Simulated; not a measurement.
```sh
dft run in.yaml --threads 2 --pin off --events-out ev --progress --plain --max-ram 4352MiB
```

```yaml
crystal:
  periodic: [false, false, false]
  atoms:
    - {symbol: O, position_ang: [-0.832095, -1.497441, 0.125032]}
    - {symbol: C, position_ang: [-0.168425, -0.910424, 1.059421]}
    - {symbol: Sn, position_ang: [1.018590, 1.117334, -1.243348]}
    - {symbol: H, position_ang: [-1.494214, -2.079593, 0.528547]}
    - {symbol: H, position_ang: [-0.673986, 1.550944, -0.934527]}
    - {symbol: H, position_ang: [0.590258, -0.262788, 0.500719]}
    - {symbol: H, position_ang: [1.548957, 2.174887, 0.077044]}
basis:
  gaussian: {orbitals: def2-TZVPP}
hamiltonian: {xc: {name: B3LYP}, dispersion: d4}
```

What structure does this define?

Formula CH₄OSn. Judged by distances it falls into 2 fragments: CH2O, SnH2. This geometry has C1 symmetry. Coordination: 1 O bent; 1 C bent; 1 Sn bent.

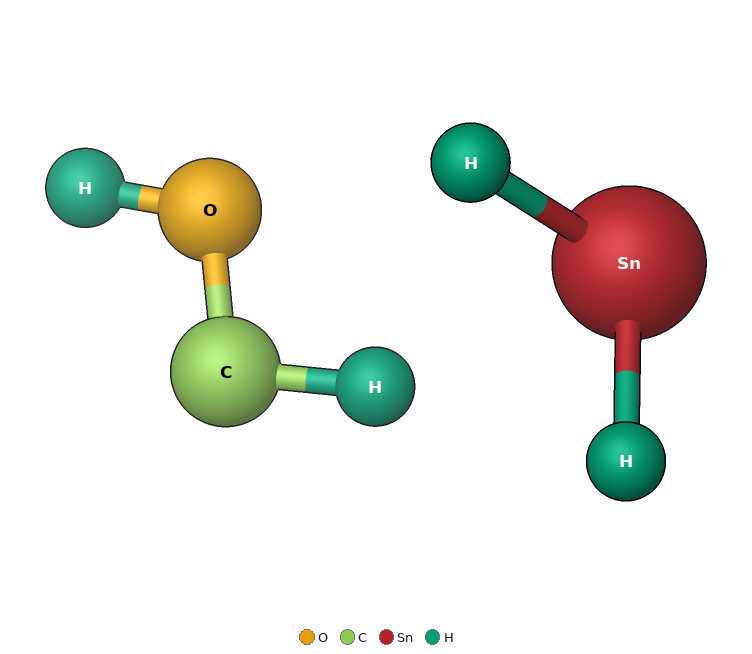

Timing: a run of the B3LYP-D4/def2-TZVPP calculation behind this (7 atoms in its input) needed 3.6 s of wall time on 2 threads of Intel Xeon Platinum 8259CL. The host was shared with other jobs. The program was a development build.
